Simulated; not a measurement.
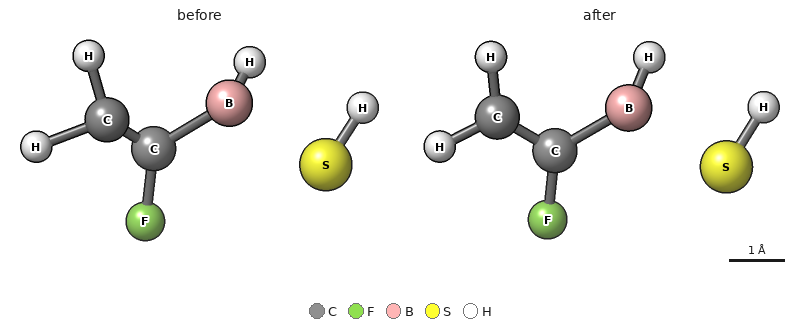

The structure of C2H4BFS (multiplicity 3) before (left) and after (right) a relaxation, at one scale.

Style: ball-and-stick. Shown at a tilt.

Level of theory: UHF/def2-TZVPD.

Input
```yaml
crystal:
  periodic: [false, false, false]
  atoms:
    - {symbol: C, position_ang: [0.751583, 0.120945, 1.417513]}
    - {symbol: C, position_ang: [-0.057651, -0.357545, 0.773799]}
    - {symbol: F, position_ang: [-0.826923, -1.492142, 1.244619]}
    - {symbol: B, position_ang: [0.293594, 0.158169, -0.803876]}
    - {symbol: S, position_ang: [-0.961111, -0.976421, -2.211955]}
    - {symbol: H, position_ang: [1.215818, 1.255215, 1.522170]}
    - {symbol: H, position_ang: [0.884220, -0.188449, 2.764766]}
    - {symbol: H, position_ang: [0.020893, 0.928804, -1.223084]}
    - {symbol: H, position_ang: [-0.931206, -0.036578, -3.033116]}
basis:
  gaussian: {orbitals: def2-TZVPD, nuclear_model: gaussian}
magnetization: {spin_polarized: true, initial_magnetization: 2}
hamiltonian: {xc: {name: HF}}
relax: {f_tol: 0.0001, max_steps: 2}
```

Run as
```bash
dft run in.yaml --threads 2 --pin off --events-out ev --progress --plain --max-ram 4352MiB
```

**Describe what moved and what it gained.**

The relaxation stopped without meeting its thresholds, so the last structure isn't shown to be converged. The input was poor on purpose: steps. Over 1 geometry step the energy falls by 115.0 kcal/mol. The largest force component goes from 19 to 6 eV/Å. The largest move after the best rigid fit is that of C1, 0.19 Å. By element the largest moves are C 0.19 Å, H 0.10 Å, B 0.09 Å, F 0.05 Å, S 0.04 Å. Among the contacts that change: C1–H7 1.389 → 1.187 Å, B4–H8 0.919 → 1.083 Å, C1–C2 1.139 → 1.298 Å, C1–H6 1.230 → 1.134 Å. Among the angles between lasting bonds that change: H6–C1–H7 95.0° → 110.6°, C2–C1–H6 134.7° → 127.9°, C1–C2–B4 104.5° → 110.9°.

The run behind this (9 atoms in its input) lasted 40 s of wall time on 2 threads of Arm Neoverse V1. The host was shared, and the program was a development build.
